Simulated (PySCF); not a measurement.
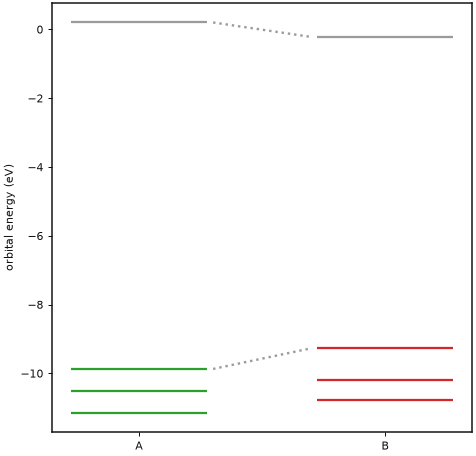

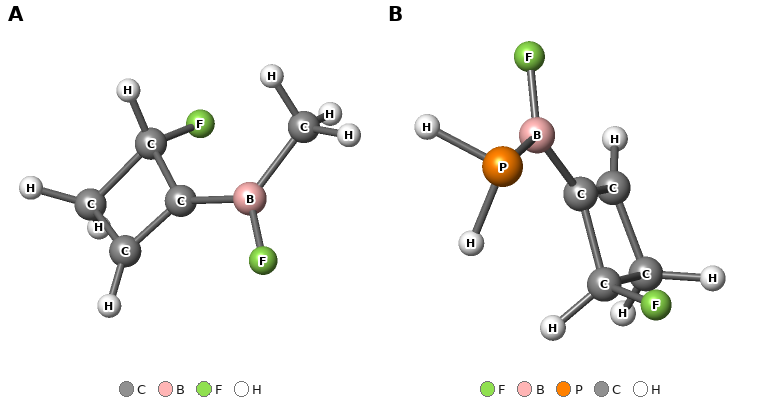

Related molecules: A is C₅H₇BF₂, SMILES CB(F)C1=CC[C@@H]1F; B is C₄H₆BF₂P, SMILES FB(P)C1=CC[C@H]1F. Frontier orbital energies, ωB97X-D/def2-SVPD with PySCF, at a GFN2-xTB geometry (no frequency check); drawn are at most three filled levels and, in grey, the LUMO with any level within 0.03 eV of it; dotted lines join the HOMOs and the LUMOs.

Question: What does the change do to the frontier levels?

Answer: From A to B the HOMO rises by 0.60 eV and the LUMO falls by 0.42 eV, so the separation goes from 10.07 to 9.05 eV.

Limits of at least one run: empty levels above zero depend strongly on the basis; one conformer of a flexible molecule; the tight-binding geometry is rougher than a DFT one and adds to the error.

Run times: two timed runs behind this (TDDFT wB97X-D/def2-SVPD; inputs of 14 to 15 atoms) took 48 s of wall time each, on one thread of Arm Neoverse V2. The hosts were shared with other jobs.
